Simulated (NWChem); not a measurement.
Single-point calculation, with input and output: CH3AlO (part 1 of 2)

The run: single-point calculation of CH3AlO (Al(CO)H3). Method and program: CCSD(T)/jorge-DZP, RHF (NWChem 7.3.0).

The geometry comes from this level: GFN2-xTB.

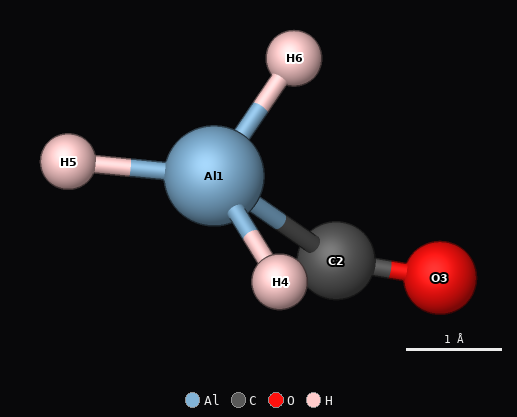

**Figure 1.** The structure as given in the input (ball-and-stick view, seen at a tilt; atoms are numbered from 1 in the order of the input). Sticks mark near contacts. Bond lengths as drawn: Al–C 2.09 Å, Al–H 1.54 to 1.58 Å and C–O 1.13 Å.

The input
```
start sp
title "CH3AlO ccsd(t)"
memory 2200 mb

geometry units angstroms noautosym nocenter noautoz
   Al   -0.199510   -0.012510   -0.765670
   C     0.178800    0.454460    1.239830
   O     0.582630   -0.003390    2.185370
   H     1.364860   -0.193790   -0.688020
   H    -0.782320    0.784950   -1.953560
   H    -1.144460   -1.029730   -0.017950
end

basis spherical bse
   * library jorge-DZP
end

scf
   maxiter 60
end

ccsd
   freeze core 7
   maxiter 50
end

task ccsd(t)
```

Machine: 1 thread of AMD EPYC (Zen 3), 192 GiB of memory available, shared host.

Launch command:
```bash
nwchem sp.nw > sp.out
```

What the program printed
```
Northwest Computational Chemistry Package (NWChem) 7.3.0
             --------------------------------------------------------

           Job information
           ---------------

    nwchem branch   = 7.3.0
    use scalapack   = T
    input           = sp.nw
    prefix          = sp.
    data base       = ./sp.db
    status          = startup
    nproc           =        1

           Memory information
           ------------------

    heap     =     72089594 doubles =      550.0 Mbytes
    stack    =     72089599 doubles =      550.0 Mbytes
    global   =    144179200 doubles =     1100.0 Mbytes (distinct from heap & stack)
    total    =    288358393 doubles =     2200.0 Mbytes
    verify   = yes
    hardfail = no

           Directory information
           ---------------------

  0 permanent = .
  0 scratch   = .

                                NWChem Input Module
                                -------------------

                                  CH3AlO ccsd(t)
                                  --------------

 Scaling coordinates for geometry "geometry" by  1.889725989
 (inverse scale =  0.529177249)

                             Geometry "geometry" -> ""
                             -------------------------

 Output coordinates in angstroms (scale by  1.889725989 to convert to a.u.)

  No.       Tag          Charge          X              Y              Z
 ---- ---------------- ---------- -------------- -------------- --------------
    1 Al                  13.0000    -0.19951000    -0.01251000    -0.76567000
    2 C                    6.0000     0.17880000     0.45446000     1.23983000
    3 O                    8.0000     0.58263000    -0.00339000     2.18537000
    4 H                    1.0000     1.36486000    -0.19379000    -0.68802000
    5 H                    1.0000    -0.78232000     0.78495000    -1.95356000
    6 H                    1.0000    -1.14446000    -1.02973000    -0.01795000

      Atomic Mass
      -----------

      Al                26.981540
      C                 12.000000
      O                 15.994910
      H                  1.007825

 Effective nuclear repulsion energy (a.u.)      81.5172461636

            Nuclear Dipole moment (a.u.)
            ----------------------------
        X                 Y               Z
 ---------------- ---------------- ----------------
     4.8722616191     3.9654766035    23.2600702756

            XYZ format geometry
            -------------------
     6
 geometry
 Al                   -0.19951000    -0.01251000    -0.76567000
 C                     0.17880000     0.45446000     1.23983000
 O                     0.58263000    -0.00339000     2.18537000
 H                     1.36486000    -0.19379000    -0.68802000
 H                    -0.78232000     0.78495000    -1.95356000
 H                    -1.14446000    -1.02973000    -0.01795000

 ==============================================================================
                                internuclear distances
 ------------------------------------------------------------------------------
       center one      |      center two      | atomic units |  angstroms
 ------------------------------------------------------------------------------
    2 C                |   1 Al               |     3.95635  |     2.09361
    3 O                |   2 C                |     2.12689  |     1.12550
    4 H                |   1 Al               |     2.97963  |     1.57675
    5 H                |   1 Al               |     2.91942  |     1.54489
    6 H                |   1 Al               |     2.97999  |     1.57694
 ------------------------------------------------------------------------------
                         number of included internuclear distances:          5
 ==============================================================================

 ==============================================================================
                                 internuclear angles
 ------------------------------------------------------------------------------
        center 1       |       center 2       |       center 3       |  degrees
 ------------------------------------------------------------------------------
    2 C                |   1 Al               |   4 H                |    78.42
    2 C                |   1 Al               |   5 H                |   133.60
    2 C                |   1 Al               |   6 H                |    78.34
    4 H                |   1 Al               |   5 H                |   118.13
    4 H                |   1 Al               |   6 H                |   119.80
    5 H                |   1 Al               |   6 H                |   118.13
    1 Al               |   2 C                |   3 O                |   141.16
 ------------------------------------------------------------------------------
                            number of included internuclear angles:          7
 ==============================================================================

 Summary of "ao basis" -> "" (spherical)
 ------------------------------------------------------------------------------
       Tag                 Description            Shells   Functions and Types
 ---------------- ------------------------------  ------  ---------------------
 *                         jorge-DZP                  on all atoms

                      Basis "ao basis" -> "ao basis" (spherical)
                      -----
  [basis functions not shown]

 Summary of "ao basis" -> "ao basis" (spherical)
 ------------------------------------------------------------------------------
       Tag                 Description            Shells   Functions and Types
 ---------------- ------------------------------  ------  ---------------------
 Al                        jorge-DZP                12       24   7s4p1d
 C                         jorge-DZP                 7       15   4s2p1d
 O                         jorge-DZP                 7       15   4s2p1d
 H                         jorge-DZP                 3        5   2s1p

                                 NWChem SCF Module
                                 -----------------

                                  CH3AlO ccsd(t)

  ao basis        = "ao basis"
  functions       =    69
  atoms           =     6
  closed shells   =    15
  open shells     =     0
  charge          =   0.00
  wavefunction    = RHF
  input vectors   = atomic
  output vectors  = ./sp.movecs
  use symmetry    = F
  symmetry adapt  = F

 Summary of "ao basis" -> "ao basis" (spherical)
 ------------------------------------------------------------------------------
       Tag                 Description            Shells   Functions and Types
 ---------------- ------------------------------  ------  ---------------------
 Al                        jorge-DZP                12       24   7s4p1d
 C                         jorge-DZP                 7       15   4s2p1d
 O                         jorge-DZP                 7       15   4s2p1d
 H                         jorge-DZP                 3        5   2s1p

 Forming initial guess at       0.0s

      Superposition of Atomic Density Guess
      -------------------------------------

 Sum of atomic energies:        -355.81415887

      Non-variational initial energy
      ------------------------------

 Total energy =    -356.605740
 1-e energy   =    -653.253428
 2-e energy   =     215.130442
 HOMO         =      -0.336356
 LUMO         =      -0.008181

 Starting SCF solution at       0.2s

 ----------------------------------------------
         Quadratically convergent ROHF

 Convergence threshold     :          1.000E-06
 Maximum no. of iterations :           60
 Final Fock-matrix accuracy:          1.000E-08
 ----------------------------------------------

              iter       energy          gnorm     gmax       time
             ----- ------------------- --------- --------- --------
                 1     -356.3143095999  9.17D-01  2.53D-01      0.5
                 2     -356.3667584112  3.04D-01  6.74D-02      1.1
                 3     -356.3757444760  2.15D-02  5.46D-03      1.9
                 4     -356.3757970417  2.20D-04  8.92D-05      3.2
                 5     -356.3757970541  9.94D-08  2.32D-08      5.5

       Final RHF  results
       ------------------

         Total SCF energy =   -356.375797054122
      One-electron energy =   -654.025267996873
      Two-electron energy =    216.132224779169
 Nuclear repulsion energy =     81.517246163582

        Time for solution =      5.3s

             Final eigenvalues
             -----------------

              1
    1  -58.4549
    2  -20.7135
    3  -11.4256
    4   -4.8763
    5   -3.1915
    6   -3.1899
    7   -3.1893
    8   -1.5643
    9   -0.8496
   10   -0.7123
   11   -0.6825
   12   -0.6711
   13   -0.5158
   14   -0.4298
   15   -0.4141
   16    0.0742
   17    0.0907
   18    0.0990
   19    0.1484
   20    0.1609
   21    0.2163
   22    0.2464
   23    0.3158
   24    0.3310
   25    0.3584

                       ROHF Final Molecular Orbital Analysis
                       -------------------------------------

 Vector    6  Occ=2.000000D+00  E=-3.189942D+00
              MO Center= -2.0D-01, -1.3D-02, -7.7D-01, r^2= 1.3D-01
   Bfn.  Coefficient  Atom+Function         Bfn.  Coefficient  Atom+Function
  ----- ------------  ---------------      ----- ------------  ---------------
     9      0.780902  1 Al py                10     -0.373286  1 Al pz
     8     -0.359938  1 Al px

 Vector    7  Occ=2.000000D+00  E=-3.189284D+00
              MO Center= -2.0D-01, -1.3D-02, -7.7D-01, r^2= 1.3D-01
   Bfn.  Coefficient  Atom+Function         Bfn.  Coefficient  Atom+Function
  ----- ------------  ---------------      ----- ------------  ---------------
     8      0.862327  1 Al px                 9      0.287534  1 Al py
    10     -0.229980  1 Al pz

 Vector    8  Occ=2.000000D+00  E=-1.564293D+00
              MO Center=  4.7D-01,  1.3D-01,  1.9D+00, r^2= 4.2D-01
   Bfn.  Coefficient  Atom+Function         Bfn.  Coefficient  Atom+Function
  ----- ------------  ---------------      ----- ------------  ---------------
    42      0.449906  3 O  s                 43      0.356872  3 O  s
    27      0.239200  2 C  s                 41     -0.209627  3 O  s
    31      0.197006  2 C  pz                46     -0.150478  3 O  pz

 Vector    9  Occ=2.000000D+00  E=-8.495586D-01
              MO Center=  5.2D-01,  4.5D-02,  2.0D+00, r^2= 1.1D+00
   Bfn.  Coefficient  Atom+Function         Bfn.  Coefficient  Atom+Function
  ----- ------------  ---------------      ----- ------------  ---------------
    46      0.440940  3 O  pz                43      0.384147  3 O  s
    27     -0.359367  2 C  s                 42      0.264260  3 O  s
    28     -0.230139  2 C  s                 45     -0.187286  3 O  py
    44      0.179606  3 O  px                26      0.152239  2 C  s

 Vector   10  Occ=2.000000D+00  E=-7.122906D-01
              MO Center=  2.5D-01,  9.7D-02,  1.1D+00, r^2= 1.8D+00
   Bfn.  Coefficient  Atom+Function         Bfn.  Coefficient  Atom+Function
  ----- ------------  ---------------      ----- ------------  ---------------
    31      0.421312  2 C  pz                45      0.395327  3 O  py
    28     -0.226874  2 C  s                  6     -0.216732  1 Al s
     5      0.167322  1 Al s                 44     -0.156913  3 O  px

 Vector   11  Occ=2.000000D+00  E=-6.824943D-01
              MO Center=  4.7D-01,  1.1D-01,  1.9D+00, r^2= 8.5D-01
   Bfn.  Coefficient  Atom+Function         Bfn.  Coefficient  Atom+Function
  ----- ------------  ---------------      ----- ------------  ---------------
    44      0.572906  3 O  px                29      0.324645  2 C  px
    47      0.227174  3 O  px                45      0.190607  3 O  py
    46     -0.152089  3 O  pz

 Vector   12  Occ=2.000000D+00  E=-6.710554D-01
              MO Center=  3.4D-01,  3.4D-01,  1.7D+00, r^2= 1.3D+00
   Bfn.  Coefficient  Atom+Function         Bfn.  Coefficient  Atom+Function
  ----- ------------  ---------------      ----- ------------  ---------------
    46      0.409353  3 O  pz                45      0.378256  3 O  py
    30      0.354301  2 C  py                28      0.214271  2 C  s
    48      0.159687  3 O  py

 Vector   13  Occ=2.000000D+00  E=-5.158215D-01
              MO Center= -3.1D-01,  2.1D-01, -9.0D-01, r^2= 2.8D+00
   Bfn.  Coefficient  Atom+Function         Bfn.  Coefficient  Atom+Function
  ----- ------------  ---------------      ----- ------------  ---------------
     6      0.373252  1 Al s                 60      0.280770  5 H  s
     5     -0.265126  1 Al s                 28     -0.247149  2 C  s
    31      0.201721  2 C  pz                27     -0.169582  2 C  s
    61      0.164110  5 H  s                 55      0.159838  4 H  s
    65      0.159533  6 H  s
```

Time and hardware: the NWChem run behind this (6 atoms in its input) took 45 s on one thread of AMD EPYC 7R43 (Zen 3). The machine was shared with other jobs.
